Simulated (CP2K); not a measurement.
# r2SCAN/TZV2P-MOLOPT-SCAN-GTH (core potential) run of SiO (SMILES O=[Si])

Aim: the vertical singlet–triplet gap of SiO at r2SCAN/TZV2P-MOLOPT-SCAN-GTH (core potential), from 2 runs. 

The calculation is run with CP2K 2026.2.

## (1) The system as given

The species is SiO (2 atoms), meant as a singlet with charge 0. SMILES: `O=[Si]`. The coordinates come from a PBE0-D4/def2-TZVP relaxation.

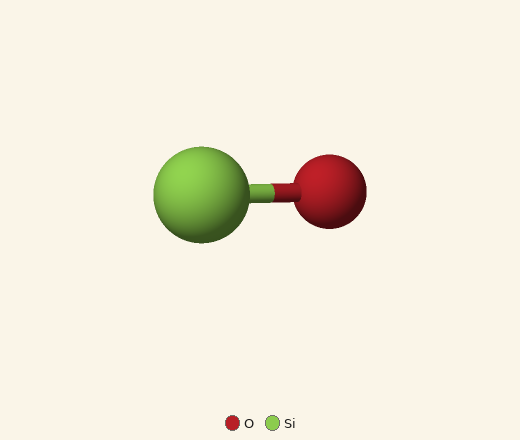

The structure, seen from a chosen angle (oxygen red, silicon green).

## (2) A single-point energy at r2SCAN/TZV2P-MOLOPT-SCAN-GTH (core potential)

gas.inp

```
&GLOBAL
    PROJECT gas
    RUN_TYPE ENERGY
    PRINT_LEVEL MEDIUM
&END GLOBAL

&FORCE_EVAL
    METHOD Quickstep
    &DFT
        BASIS_SET_FILE_NAME BASIS_MOLOPT_UZH
        POTENTIAL_FILE_NAME POTENTIAL_UZH
        CHARGE 0
        MULTIPLICITY 1
        &QS
            METHOD GPW
            EPS_DEFAULT 1.0E-10
        &END QS
        &MGRID
            CUTOFF 550
            REL_CUTOFF 50
            NGRIDS 4
        &END MGRID
        &POISSON
            PERIODIC NONE
            POISSON_SOLVER MULTIPOLE
        &END POISSON
        # SCF settings
        &SCF
            SCF_GUESS ATOMIC
            EPS_SCF 1.0E-06
            MAX_SCF 30
            &OT ON
                MINIMIZER DIIS
                PRECONDITIONER FULL_ALL
            &END OT
            &OUTER_SCF
                EPS_SCF 1.0E-06
                MAX_SCF 8
            &END OUTER_SCF
        &END SCF
        &XC
            &XC_FUNCTIONAL
                &MGGA_X_R2SCAN
                &END MGGA_X_R2SCAN
                &MGGA_C_R2SCAN
                &END MGGA_C_R2SCAN
            &END XC_FUNCTIONAL
        &END XC
        &PRINT
            &MOMENTS
                PERIODIC F
                REFERENCE COM
                MAX_MOMENT 1
            &END MOMENTS
            &MO_CUBES
                NLUMO 1
                NHOMO -1
                WRITE_CUBE F
            &END MO_CUBES
            &HIRSHFELD OFF
            &END HIRSHFELD
        &END PRINT
    &END DFT
    # structure
    &SUBSYS
        # vacuum box
        &CELL
            ABC [angstrom] 8.3 7.5 7.6
            PERIODIC NONE
        &END CELL
        &COORD
            O      3.509300     3.981500     3.476000
            Si     4.790700     3.518500     4.124000
        &END COORD
        &KIND O
            BASIS_SET TZV2P-MOLOPT-SCAN-GTH-q6
            POTENTIAL GTH-SCAN-q6
        &END KIND
        &KIND Si
            BASIS_SET TZV2P-MOLOPT-SCAN-GTH-q4
            POTENTIAL GTH-SCAN-q4
        &END KIND
    &END SUBSYS
&END FORCE_EVAL
```

On the command line:

```console
OMP_NUM_THREADS=1 cp2k.psmp -i gas.inp > gas.out 2>&1
```

The program printed, shortened:

```text
CP2K| version string:                                       CP2K version 2026.2
[...]
 GLOBAL| Method name                                                        CP2K
[...]
 GLOBAL| Run type                                                         ENERGY
[...]
 DFT| Spin restricted Kohn-Sham (RKS) calculation                            RKS
 DFT| Multiplicity                                                             1
[...]
 DFT| Charge                                                                   0
[...]
 FUNCTIONAL| MGGA_X_R2SCAN:
[...]
 FUNCTIONAL| MGGA_C_R2SCAN:
[...]
 QS| Method:                                                                 GPW
[...]
 QS| Density cutoff [a.u.]:                                                275.0
[...]
 QS| Relative density cutoff [a.u.]:                                        25.0
[...]
                             - Atoms:                                          2
[...]
                             - Spherical basis functions:                     58
[...]
 Number of electrons:                                                         10
[...]
     1 OT DIIS     0.15E+00    1.6     0.18072353       -19.2363634608 -1.92E+01
[...]
    19 OT DIIS     0.15E+00    1.6     0.00000063       -19.9028219593 -4.53E-11
  *** SCF run converged in    19 steps ***
[...]
  Overlap energy of the core charge distribution:               0.00000011858391
  Self energy of the core charge distribution:                -52.47999496413441
  Core Hamiltonian energy:                                     13.87906312132561
  Hartree energy:                                              23.27743776808933
  Exchange-correlation energy:                                 -4.57932800321162
  Total energy:                                               -19.90282195934719
[...]
                     Mulliken Population Analysis
 #  Atom  Element  Kind  Atomic population                           Net charge
       1     O        1          6.502538                             -0.502538
       2     Si       2          3.497462                              0.502538
 # Total charge                             10.000000                  0.000000
[...]
  Dipole moment [Debye]
    X=  0.2429746E+01 Y= -0.8844934E+00 Z=  0.1236661E+01  Total=      2.8662386
[...]
 WARNING : did not converge in ot_eigensolver
 number of iterations          299  exceeded maximum
 current gradient / target gradient   1.5916120921133898E-004  /    1.0000000000000001E-005
[...]
 HOMO - LUMO gap [eV] :    5.122622
 ENERGY| Total FORCE_EVAL ( QS ) energy [hartree]            -19.902821959347186
[...]
```

Run time: 36 s. Hardware: 1 thread of AMD EPYC 7B13 (Zen 3), shared host; peak memory 0.71 GiB.

## (3) The triplet, same level

run.inp

```
&FORCE_EVAL
  METHOD QS
  &DFT
    BASIS_SET_FILE_NAME BASIS_MOLOPT_UZH
    POTENTIAL_FILE_NAME POTENTIAL_UZH
    CHARGE 0
    MULTIPLICITY 3
    LSD T
    ! Quickstep
    &QS
      METHOD GPW
      EPS_DEFAULT 1.0E-10
    &END
    ! plane-wave cutoff in Ry
    &MGRID
      CUTOFF 550
      REL_CUTOFF 50
      NGRIDS 4
    &END
    &POISSON
      PERIODIC NONE
      POISSON_SOLVER MULTIPOLE
    &END
    ! SCF settings
    &SCF
      SCF_GUESS ATOMIC
      EPS_SCF 1.0E-06
      MAX_SCF 40
      &OT ON
        MINIMIZER CG
        PRECONDITIONER FULL_ALL
      &END
      &OUTER_SCF
        EPS_SCF 1.0E-06
        MAX_SCF 10
      &END
    &END
    ! functional
    &XC
      &XC_FUNCTIONAL
        &MGGA_X_R2SCAN
        &END
        &MGGA_C_R2SCAN
        &END
      &END
    &END
    &PRINT
      &MOMENTS
        PERIODIC F
        REFERENCE COM
        MAX_MOMENT 1
      &END
      &MO_CUBES
        NLUMO 1
        NHOMO -1
        WRITE_CUBE F
      &END
      &HIRSHFELD OFF
      &END
    &END
  &END
  &SUBSYS
    &CELL
      ABC [angstrom] 8.3 7.5 7.6
      PERIODIC NONE
    &END
    &COORD
      SCALED T
      O    0.42280723   0.53086667   0.45736842
      Si   0.57719277   0.46913333   0.54263158
    &END
    &KIND O
      BASIS_SET TZV2P-MOLOPT-SCAN-GTH-q6
      POTENTIAL GTH-SCAN-q6
    &END
    &KIND Si
      BASIS_SET TZV2P-MOLOPT-SCAN-GTH-q4
      POTENTIAL GTH-SCAN-q4
    &END
  &END
&END

&GLOBAL
  PROJECT run
  RUN_TYPE ENERGY
  PRINT_LEVEL MEDIUM
&END
```

On the command line:

```console
OMP_NUM_THREADS=1 cp2k.psmp run.inp > run.out
```

The program printed, shortened:

```text
CP2K| version string:                                       CP2K version 2026.2
[...]
 GLOBAL| Method name                                                        CP2K
[...]
 GLOBAL| Run type                                                         ENERGY
[...]
 DFT| Spin unrestricted (spin-polarized) Kohn-Sham calculation               UKS
 DFT| Multiplicity                                                             3
[...]
 DFT| Charge                                                                   0
[...]
 FUNCTIONAL| MGGA_X_R2SCAN:
[...]
 FUNCTIONAL| MGGA_C_R2SCAN:
[...]
 QS| Method:                                                                 GPW
[...]
 QS| Density cutoff [a.u.]:                                                275.0
[...]
 QS| Relative density cutoff [a.u.]:                                        25.0
[...]
                             - Atoms:                                          2
[...]
                             - Spherical basis functions:                     58
[...]
 Number of electrons:                                                          6
[...]
     1 OT CG       0.15E+00    3.1     0.08480511       -19.0082787894 -1.90E+01
[...]
    36 OT CG       0.13E-01    3.3     0.00000100       -19.7629083824 -2.14E-12
  *** SCF run converged in    36 steps ***
[...]
  Overlap energy of the core charge distribution:               0.00000011858389
  Self energy of the core charge distribution:                -52.47999496413441
  Core Hamiltonian energy:                                     13.99194041939269
  Hartree energy:                                              23.33151442526225
  Exchange-correlation energy:                                 -4.60636838149084
  Total energy:                                               -19.76290838238642
[...]
                     Mulliken Population Analysis
 #  Atom  Element  Kind  Atomic population (alpha,beta) Net charge  Spin moment
       1     O        1         3.449147     2.965586    -0.414733     0.483561
       2     Si       2         2.550853     1.034414     0.414733     1.516439
 # Total charge and spin        6.000000     4.000000     0.000000     2.000000
[...]
  Dipole moment [Debye]
    X=  0.2345995E+01 Y= -0.8606068E+00 Z=  0.1202780E+01  Total=      2.7732676
[...]
 HOMO - LUMO gap [eV] :    1.718561
 ENERGY| Total FORCE_EVAL ( QS ) energy [hartree]            -19.762908382386421
[...]
```

Run time: 10 min. Hardware: 1 thread of AMD EPYC 7B13 (Zen 3), shared host; peak memory 0.91 GiB.

## (4) What came out

At r2SCAN/TZV2P-MOLOPT-SCAN-GTH (core potential):

| quantity | value |
| --- | --- |
| singlet: total energy | -19.90282 Eh |
| singlet: dipole moment | 2.87 D |
| singlet: HOMO energy | -7.66 eV |
| singlet: LUMO energy | -2.53 eV |
| singlet: HOMO–LUMO gap | 5.12 eV |
| triplet: total energy | -19.76291 Eh |
| triplet: dipole moment | 2.77 D |
| triplet: HOMO energy (highest over α and β) | -3.92 eV |
| triplet: ⟨S²⟩ | 2.013 |
| vertical energy of the triplet above the singlet | 3.807 eV |

**Reading.** At this shape the triplet lies 3.81 eV (88 kcal/mol) above the singlet.
